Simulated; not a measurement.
# RPA@PBE0/def2-SVP run of AlSiNH8 (SMILES [AlH3-][NH2+][SiH3])

Aim: the vertical ionisation energy of AlSiNH8 at RPA@PBE0/def2-SVP, from 2 runs. 

The results are computed with an electronic-structure code.

53 further runs of the same task are left out: 1 that didn't finish, 52 set aside as unsound or not needed.

## Step 1: The structure to begin with

The species is AlSiNH8 (11 atoms), meant as a singlet with charge 0. SMILES: `[AlH3-][NH2+][SiH3]`. The shape is that of a PBE0-D4/def2-TZVP optimisation.

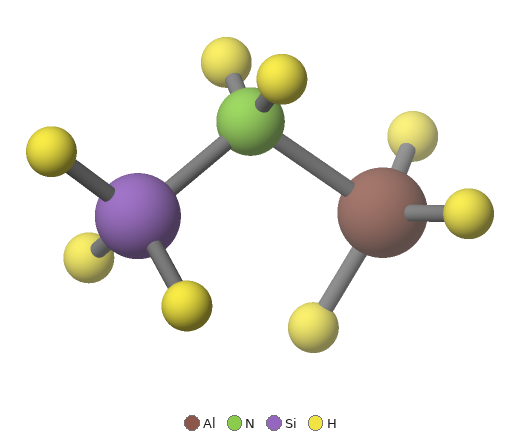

The structure, seen from a chosen angle (aluminium brown, nitrogen green, silicon purple, hydrogen yellow).

## Step 2: The energy at RPA@PBE0/def2-SVP

run.yaml

```yaml
crystal:
  periodic: [false, false, false]
  atoms:
    - {symbol: Al, position_ang: [-0.900100, 1.211100, -0.740800]}
    - {symbol: N, position_ang: [-0.028300, 0.143500, 0.802700]}
    - {symbol: Si, position_ang: [0.876200, -1.248700, 0.128600]}
    - {symbol: H, position_ang: [-0.721100, 0.091900, -1.882400]}
    - {symbol: H, position_ang: [0.093800, 2.465300, -0.806700]}
    - {symbol: H, position_ang: [-2.377200, 1.435300, -0.165100]}
    - {symbol: H, position_ang: [0.566700, 0.786500, 1.316700]}
    - {symbol: H, position_ang: [-0.768500, -0.144800, 1.435900]}
    - {symbol: H, position_ang: [1.651500, -1.882900, 1.228300]}
    - {symbol: H, position_ang: [1.794800, -0.716800, -0.896700]}
    - {symbol: H, position_ang: [-0.122500, -2.197400, -0.400100]}
basis:
  gaussian:
    orbitals: def2-SVP
magnetization:
  spin_polarized: false
  initial_magnetization: 0
hamiltonian:
  xc: pbe0
correlation:
  method: rpa
  frozen_orbitals: {Al: 5, H: 0, "N": 1, Si: 5}
accuracy: high
```

Command:

```bash
dft run run.yaml --threads 1 --pin off --max-ram 3480MiB --events-out events.jsonl --progress --plain --runs-dir runs
```

Output:

```text
Warning: RAYON_NUM_THREADS=1 ignored (pool sized by the plan → 1); use --threads N
Functional definition: PBE0
  name "PBE0"
  parameter a = 0.25
  parameter kappa = 0.804
  parameter beta = 0.06672455060314922
  exchange = (1 - a)*pbe_x(kappa = kappa, mu = beta*pi^2/3) + a*exact_x
  correlation = pbe_c(beta = beta)
2083 factors; integrals over basis functions are off by at most 3.8e-9 eV
mean field evaluation 1: about -16077.5881 eV, gradient 4.1e1 eV
mean field evaluation 2: about -16077.7483 eV, gradient 4.1e1 eV
mean field evaluation 4: about -16081.1325 eV, gradient 4.0e0 eV
mean field evaluation 8: about -16081.1830 eV, gradient 1.0e-1 eV
mean field evaluation 16: about -16081.1831 eV, gradient 2.5e-6 eV
mean field -16081.18305232 eV, -590.9725769553 hartree, gradient 2.8e-8 eV, S^2 0.000000; 0 other end points of the search recorded, 0 dependent functions left out
11 core orbitals not correlated: weight in the atoms' cores, before any rotation towards them, 1.000 or more for the frozen orbitals, at most 0.000 for the correlated occupied ones
reference -16047.91757837 eV, -589.7500933359 hartree; 10, 10 occupied and 69, 69 virtual orbitals, 2083 factors
Total energy: -16064.81192606 eV, -590.3709491620 hartree
```

Wall time 12 s (1 thread of Intel Xeon Platinum 8488C (Sapphire Rapids), shared host); peak memory 0.34 GiB.

## Step 3: The doublet cation, same level

in.yaml

```yaml
crystal:
  periodic: [false, false, false]
  atoms:
    - {symbol: Al, position_ang: [-0.900100, 1.211100, -0.740800]}
    - {symbol: "N", position_ang: [-0.028300, 0.143500, 0.802700]}
    - {symbol: Si, position_ang: [0.876200, -1.248700, 0.128600]}
    - {symbol: H, position_ang: [-0.721100, 0.091900, -1.882400]}
    - {symbol: H, position_ang: [0.093800, 2.465300, -0.806700]}
    - {symbol: H, position_ang: [-2.377200, 1.435300, -0.165100]}
    - {symbol: H, position_ang: [0.566700, 0.786500, 1.316700]}
    - {symbol: H, position_ang: [-0.768500, -0.144800, 1.435900]}
    - {symbol: H, position_ang: [1.651500, -1.882900, 1.228300]}
    - {symbol: H, position_ang: [1.794800, -0.716800, -0.896700]}
    - {symbol: H, position_ang: [-0.122500, -2.197400, -0.400100]}
basis:
  gaussian: {orbitals: def2-SVP}
total_charge: 1
magnetization: {spin_polarized: true, initial_magnetization: 1}
hamiltonian: {xc: {name: PBE0}}
correlation: {method: rpa, frozen_orbitals: {Al: 5, H: 0, "N": 1, Si: 5}}
accuracy: high
```

Command:

```bash
dft run in.yaml --threads 1 --pin off --max-ram 3480MiB --events-out events.jsonl --progress --plain --runs-dir runs
```

Output:

```text
Warning: RAYON_NUM_THREADS=1 ignored (pool sized by the plan → 1); use --threads N
[... 7 set-up lines as earlier in the session ...]
2082 factors; integrals over basis functions are off by at most 3.8e-9 eV
mean field evaluation 1: about -16062.1086 eV, gradient 4.7e1 eV
mean field evaluation 2: about -16062.2836 eV, gradient 4.7e1 eV
mean field evaluation 4: about -16070.6858 eV, gradient 1.0e1 eV
mean field evaluation 8: about -16071.3870 eV, gradient 6.3e-1 eV
mean field evaluation 16: about -16071.4243 eV, gradient 2.0e-1 eV
mean field evaluation 32: about -16071.4292 eV, gradient 7.9e-4 eV
mean field evaluation 64: about -16071.4875 eV, gradient 5.7e-4 eV
mean field evaluation 96: about -16069.6086 eV, gradient 4.1e0 eV
mean field evaluation 128: about -16071.4015 eV, gradient 2.3e-2 eV
mean field -16071.48749406 eV, -590.6162717612 hartree, gradient 2.3e-8 eV, S^2 0.762044; 8 other end points of the search recorded, 0 dependent functions left out
11 core orbitals not correlated: weight in the atoms' cores, before any rotation towards them, 1.000 or more for the frozen orbitals, at most 0.000 for the correlated occupied ones
reference -16038.16426986 eV, -589.3916658591 hartree; 10, 9 occupied and 69, 70 virtual orbitals, 2082 factors
Total energy: -16054.97270374 eV, -590.0093644110 hartree
```

Wall time 1.7 min (1 thread of Intel Xeon Platinum 8488C (Sapphire Rapids), shared host); peak memory 0.61 GiB.

## Step 4: What came out

At RPA@PBE0/def2-SVP, 11 core orbitals frozen:

```
                                          quantity          value
                     singlet AlSiNH8: total energy  -590.37095 Eh
 singlet AlSiNH8: RPA correlation energy (valence)     -620.9 mEh
                      doublet cation: total energy  -590.00936 Eh
  doublet cation: RPA correlation energy (valence)     -617.7 mEh
 doublet cation: ⟨S²⟩ of the reference determinant          0.762
vertical ionisation energy (to the doublet cation)       9.839 eV
```

What this shows: The vertical ionisation energy comes to 9.84 eV (949 kJ/mol).
